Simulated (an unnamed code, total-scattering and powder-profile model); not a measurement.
**The PDF of BaTi2V2O**

Space group P4/mmm (no. 123), a = 4.2606 Å, c = 6.2193 Å.

```
site  atom    x    y       z
  1d    Ba  1/2  1/2     1/2
  2g     V    0    0  0.7371
  2f    Ti  1/2    0       0
  1c     O  1/2  1/2       0
```

A made-up structure: cell and coordinates come from a PBE relaxation of a made-up starting structure.

G(r) = 4πr[ρ(r) − ρ₀] is calculated in real space: each pair gives a Gaussian of variance (Ui + Uj)(1 − δ₂/r² + Qbroad²r²) and weight bi bj/⟨b⟩², damped by exp(−(Qdamp r)²/2) and cut at Qmax. Settings: X-ray weights (bi = Z), Uiso Ba 0.0036, V 0.0042, Ti 0.0053, O 0.0072 Å², Qmax 25 Å⁻¹, Qdamp 0.02 Å⁻¹, Qbroad 0 Å⁻¹, δ₂ 2.5 Å², r up to 12.0 Å.

Q: Where are the maxima of G(r), and which pairs make the first ones?

| maximum (Å) | G (Å⁻²) | heaviest pairs near it |
| --- | --- | --- |
| 2.12 | -0.6 | Ti–O 2.130 Å, 2 per Ti on average |
| 2.69 | 2.0 | V–Ti 2.685 Å, 4 per V on average |
| 3.01 | 0.4 | Ti–Ti 3.013 Å, 4 per Ti on average; Ba–O 3.110 Å, 2 per Ba on average; V–V 2.949 Å, 1 per V on average |
| 3.36 | 6.1 | Ba–V 3.354 Å, 8 per Ba on average |
| 3.76 | 3.4 | Ba–Ti 3.769 Å, 8 per Ba on average |
| 4.26 | 2.8 | Ba–Ba 4.261 Å, 4 per Ba on average; V–V 4.261 Å, 4 per V on average; Ti–Ti 4.261 Å, 4 per Ti on average |

Weights bi bj/⟨b⟩² an atom pair: Ba–Ba 4.76, Ba–V 1.96, Ba–Ti 1.87, Ba–O 0.68, V–V 0.80, V–Ti 0.77, V–O 0.28, Ti–Ti 0.73, Ti–O 0.27, O–O 0.10.

Further pairs under 3.3 Å, not among the heaviest above: V–V 3.270 Å, 1 per V.

Maxima of clear prominence from the shortest distance on, r in Å (G in Å⁻²): 2.12 (-0.6), 2.69 (2.0), 3.01 (0.4), 3.36 (6.1), 3.76 (3.4), 4.26 (2.8), 5.06 (2.2), 5.66 (7.5), 6.03 (0.2), 6.89 (5.8), 7.53 (1.3), 7.87 (-1.3), 8.25 (8.6), 8.62 (1.0), 9.20 (3.3), 9.52 (1.1), 10.20 (2.6), 10.52 (1.6), 11.02 (5.0), 11.36 (4.5), 11.86 (4.2).

| r (Å) | G (Å⁻²) |
| --- | --- |
| 0.90 | -0.58 |
| 1.10 | -0.77 |
| 1.20 | -0.75 |
| 1.40 | -0.92 |
| 1.50 | -0.99 |
| 1.70 | -1.10 |
| 1.80 | -1.23 |
| 2.00 | -1.10 |
| 2.20 | -0.83 |
| 2.30 | -1.50 |
| 2.50 | -1.43 |
| 2.60 | 0.43 |
| 2.80 | -0.25 |
| 3.00 | 0.41 |
| 3.10 | -0.64 |
| 3.30 | 4.74 |
| 3.40 | 5.39 |
| 3.60 | -1.61 |
| 3.70 | 2.37 |
| 3.90 | -0.38 |
| 4.10 | -1.80 |
| 4.20 | 1.85 |
| 4.40 | -1.31 |
| 4.50 | -2.99 |
| 4.70 | -2.65 |
| 4.80 | -2.53 |
| 5.00 | 1.46 |
| 5.20 | -0.17 |
| 5.30 | -0.90 |
| 5.50 | -0.24 |
| 5.60 | 5.56 |
| 5.80 | 0.37 |
| 6.00 | -0.02 |
| 6.10 | -0.51 |
| 6.30 | -2.61 |
| 6.40 | -3.45 |
| 6.60 | 0.90 |
| 6.70 | 1.51 |
| 6.90 | 5.76 |
| 7.10 | -1.23 |
| 7.20 | -2.54 |
| 7.40 | -2.98 |
| 7.50 | 0.92 |
| 7.70 | -2.22 |
| 7.90 | -1.44 |
| 8.00 | -3.28 |
| 8.20 | 6.88 |
| 8.30 | 7.37 |
| 8.50 | -1.29 |
| 8.60 | 0.88 |
| 8.80 | -2.25 |
| 9.00 | 0.56 |
| 9.10 | 2.02 |
| 9.30 | 1.34 |
| 9.40 | -0.33 |
| 9.60 | -0.64 |
| 9.70 | -4.44 |
| 9.90 | -2.61 |
| 10.10 | 0.45 |
| 10.20 | 2.56 |
| 10.40 | -0.88 |
| 10.50 | 1.51 |
| 10.70 | -3.16 |
| 10.90 | 1.18 |
| 11.00 | 4.86 |
| 11.20 | -0.51 |
| 11.30 | 3.05 |
| 11.50 | -0.50 |
| 11.60 | -3.29 |
| 11.80 | 2.90 |

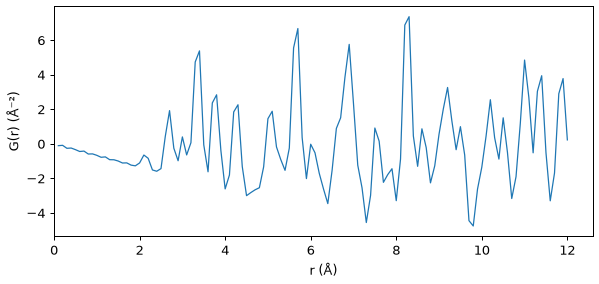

The run (unnamed code, cell relaxation, PBE, spin-polarised, BaTi2V2O, 6 atoms, k-mesh 7×7×4, cutoff 420 eV) took 64 s on 4 threads of Arm Neoverse V1, shared host.

[Logs are printed without paths, hosts, clocks, repeated set-up lines and the standing remarks that a program may print on its own settings, such as how far it seeks lower states.]

[A formula made up here can match a known compound.]
